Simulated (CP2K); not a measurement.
# CH5BO (SMILES CBO) at PM3

What is the vertical electron affinity of CH5BO at PM3? 

The results are computed with CP2K 2026.2.

3 further runs of the same task are left out: 1 that didn't finish, 2 set aside as unsound or not needed. Runs told in other sessions of the task aren't counted.

## 1. The molecule

The species is CH5BO (8 atoms), meant as a singlet with charge 0. As SMILES, `CBO`. The shape is that of a PBE0-D4/def2-TZVP optimisation. This is one conformer, not always the lowest.

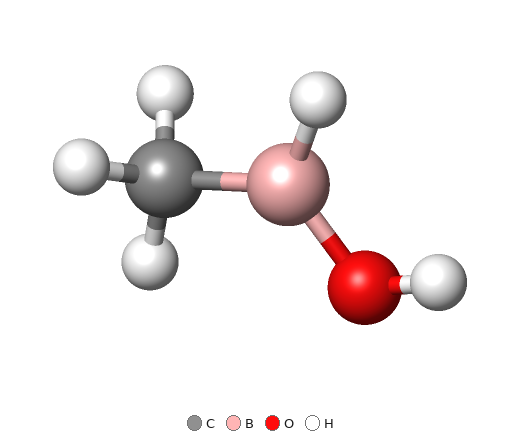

Viewed from a chosen angle; carbon grey, boron pink, oxygen red, hydrogen white.

## 2. The energy at PM3

mol.inp reads:

```
&GLOBAL
   PROJECT_NAME mol
   RUN_TYPE ENERGY
   PRINT_LEVEL MEDIUM
&END GLOBAL
&FORCE_EVAL
   METHOD QUICKSTEP
   &DFT
      &QS
         METHOD PM3
         EPS_DEFAULT 1.0E-10
         &SE
            &COULOMB
               CUTOFF [angstrom] 50
               RC_RANGE [angstrom] 0
            &END COULOMB
            &EXCHANGE
               CUTOFF [angstrom] 50
               RC_RANGE [angstrom] 0
            &END EXCHANGE
         &END SE
      &END QS
      # cluster boundary conditions
      &POISSON
         PERIODIC NONE
         POISSON_SOLVER ANALYTIC
      &END POISSON
      # self-consistent field
      &SCF
         SCF_GUESS ATOMIC
         EPS_SCF 1.0E-06
         MAX_SCF 30
         &OT
            MINIMIZER DIIS
            PRECONDITIONER FULL_SINGLE_INVERSE
         &END OT
         &OUTER_SCF
            EPS_SCF 1.0E-06
            MAX_SCF 10
         &END OUTER_SCF
      &END SCF
      &PRINT
         &MOMENTS
            PERIODIC F
            REFERENCE COM
            MAX_MOMENT 1
         &END MOMENTS
         &MO_CUBES
            NLUMO 5
            NHOMO -1
            WRITE_CUBE F
         &END MO_CUBES
         &HIRSHFELD OFF
         &END HIRSHFELD
      &END PRINT
   &END DFT
   &SUBSYS
      # box in angstrom
      &CELL
         ABC 11.2 11.6 9.9
         PERIODIC NONE
      &END CELL
      &COORD
         C     -0.618600     0.710300    -0.324600
         B      0.508800    -0.240100     0.180200
         O      0.240700    -1.558300     0.355600
         H     -1.568300     0.201200    -0.499400
         H     -0.308500     1.205100    -1.251900
         H     -0.780500     1.520100     0.395700
         H      1.620500     0.163100     0.420800
         H      0.998200    -2.058400     0.667700
      &END COORD
      &TOPOLOGY
         &CENTER_COORDINATES
         &END CENTER_COORDINATES
      &END TOPOLOGY
   &END SUBSYS
&END FORCE_EVAL
```

On the command line:

```bash
$ OMP_NUM_THREADS=1 cp2k.psmp -i mol.inp -o mol.out
```

Standard output, shortened:

```text
CP2K| version string:                                       CP2K version 2026.2
[...]
 GLOBAL| Method name                                                        CP2K
[...]
 GLOBAL| Run type                                                         ENERGY
[...]
                             - Atoms:                                          8
[...]
                             - Spherical basis functions:                     17
[...]
 Number of electrons:                                                         18
[...]
     1 OT DIIS     0.80E-01    0.0     0.35228346       -16.8569222593 -1.69E+01
[...]
    12 OT DIIS     0.80E-01    0.0     0.00000090       -20.1729525789 -7.70E-11
  *** SCF run converged in    12 steps ***
  Core-core repulsion energy [eV]:                            851.17755042004831
  Core Hamiltonian energy [eV]:                              -858.63425926958678
  Two-electron integral energy [eV]:                        -1082.95449458803887
  Electronic energy [eV]:                                   -1400.11150656360633
  Total energy [eV]:                                         -548.93395614355802
  Atomic reference energy [eV]:                               545.22306554552335
  Heat of formation [kcal/mol]:                               -85.57517691502753
[...]
 SE_DIPOLE| Moment [Debye]         -0.91800197       0.08117906      -0.27859452
 SE_DIPOLE| Derivative [a.u.]       0.00000000       0.00000000       0.00000000
 *** WARNING in qs_scf_post_se.F:140 :: Printing of MO cube files not ***
 *** implemented for Semi-Empirical method.                           ***
 ENERGY| Total FORCE_EVAL ( QS ) energy [hartree]            -20.172952578863356
[...]
```

Run time: 0.42 s. Hardware: 1 thread of Arm Neoverse V2, shared host.

## 3. The doublet anion, same level

qs.inp reads:

```
&GLOBAL
 PROJECT qs
 RUN_TYPE ENERGY
 PRINT_LEVEL MEDIUM
&END GLOBAL
&FORCE_EVAL
 METHOD Quickstep
 &DFT
  CHARGE -1
  MULTIPLICITY 2
  UKS T
  &QS
   METHOD PM3
   EPS_DEFAULT 1.0E-10
   &SE
    &COULOMB
     CUTOFF [angstrom] 50
     RC_RANGE [angstrom] 0
    &END COULOMB
    &EXCHANGE
     CUTOFF [angstrom] 50
     RC_RANGE [angstrom] 0
    &END EXCHANGE
   &END SE
  &END QS
  # no periodic images
  &POISSON
   PERIODIC NONE
   POISSON_SOLVER ANALYTIC
  &END POISSON
  # SCF settings
  &SCF
   SCF_GUESS ATOMIC
   EPS_SCF 1.0E-06
   MAX_SCF 30
   &OT ON
    MINIMIZER DIIS
    PRECONDITIONER FULL_SINGLE_INVERSE
   &END OT
   &OUTER_SCF
    EPS_SCF 1.0E-06
    MAX_SCF 10
   &END OUTER_SCF
  &END SCF
  &PRINT
   &MOMENTS
    PERIODIC F
    REFERENCE COM
    MAX_MOMENT 1
   &END MOMENTS
   &MO_CUBES
    NLUMO 5
    NHOMO -1
    WRITE_CUBE F
   &END MO_CUBES
   &HIRSHFELD OFF
   &END HIRSHFELD
  &END PRINT
 &END DFT
 # structure
 &SUBSYS
  # box in angstrom
  &CELL
   ABC [angstrom] 11.2 11.6 9.9
   PERIODIC NONE
  &END CELL
  &COORD
   C     -0.618600     0.710300    -0.324600
   B      0.508800    -0.240100     0.180200
   O      0.240700    -1.558300     0.355600
   H     -1.568300     0.201200    -0.499400
   H     -0.308500     1.205100    -1.251900
   H     -0.780500     1.520100     0.395700
   H      1.620500     0.163100     0.420800
   H      0.998200    -2.058400     0.667700
  &END COORD
  &TOPOLOGY
   &CENTER_COORDINATES
   &END CENTER_COORDINATES
  &END TOPOLOGY
 &END SUBSYS
&END FORCE_EVAL
```

On the command line:

```bash
$ OMP_NUM_THREADS=1 cp2k.psmp qs.inp > qs.out
```

Standard output, shortened:

```text
CP2K| version string:                                       CP2K version 2026.2
[...]
 GLOBAL| Method name                                                        CP2K
[...]
 GLOBAL| Run type                                                         ENERGY
[...]
                             - Atoms:                                          8
[...]
                             - Spherical basis functions:                     17
[...]
 Number of electrons:                                                         10
[...]
     1 OT DIIS     0.80E-01    0.0     0.16286647       -16.9234321345 -1.69E+01
[...]
    12 OT DIIS     0.80E-01    0.0     0.00000097       -20.1543539477 -9.03E-11
  *** SCF run converged in    12 steps ***
  Core-core repulsion energy [eV]:                            851.17755042004831
  Core Hamiltonian energy [eV]:                              -870.61721258849855
  Two-electron integral energy [eV]:                        -1057.97639896490750
  Electronic energy [eV]:                                   -1399.60541207095230
  Total energy [eV]:                                         -548.42786165090399
  Atomic reference energy [eV]:                               545.22306554552335
  Heat of formation [kcal/mol]:                               -73.90435973504296
[...]
 SE_DIPOLE| Moment [Debye]          1.21862363       1.38313784       0.08482402
 SE_DIPOLE| Derivative [a.u.]       0.00000000       0.00000000       0.00000000
 *** WARNING in qs_scf_post_se.F:140 :: Printing of MO cube files not ***
 *** implemented for Semi-Empirical method.                           ***
 ENERGY| Total FORCE_EVAL ( QS ) energy [hartree]            -20.154353947668344
[...]
```

Wall time 0.94 s (1 thread of Arm Neoverse V2, shared host).

## 4. What came out

Level: PM3.

| quantity | value |
| --- | --- |
| singlet CH5BO: total energy | -20.17295 Eh |
| singlet CH5BO: dipole moment | 0.96 D |
| singlet CH5BO: heat of formation | -85.6 kcal/mol |
| doublet anion: total energy | -20.15435 Eh |
| doublet anion: heat of formation | -73.9 kcal/mol |
| vertical electron affinity (to the doublet anion) | -0.506 eV |

In words: The anion lies 0.51 eV (48.8 kJ/mol) above the neutral: the electron isn't bound at this level.
